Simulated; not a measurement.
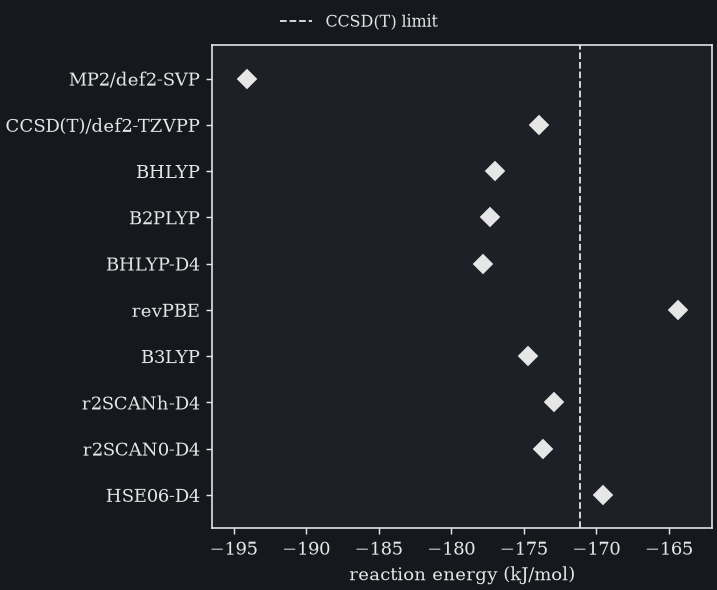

Electronic reaction energy of CH₆B₂O (BB(C)O) + CH₄AlN ([CH2]1[NH][AlH]1) → CH₅AlBN (B[N]1[CH2][AlH]1) + CH₅BO (CBO) (SMILES in brackets) at several levels (functionals in def2-TZVPP unless a basis is named), isolated molecules at PBE0-D4 triple-zeta geometries, minima by their frequencies, no zero-point or thermal terms. The line is frozen-core CCSD(T) at the basis limit (MP2 extrapolated from triple and quadruple zeta, plus CCSD(T) less MP2 in a smaller set). B2PLYP holds a correlation term that converges slowly with the basis, so part of the distance to the limit is basis error. No dispersion term is added to BHLYP, B2PLYP, revPBE and B3LYP. The distance of MP2/def2-SVP and CCSD(T)/def2-TZVPP to the limit includes basis error.

Question: What range do the values span, the line included?

Answer: From −194.1 kJ/mol (MP2/def2-SVP) to −164.4 kJ/mol (revPBE).

Question: Which level comes closest to the line (CCSD(T) limit), and which misses most?

Answer: Closest HSE06-D4 (−169.5 kJ/mol), against −171.1 kJ/mol; farthest MP2/def2-SVP (−194.1 kJ/mol).
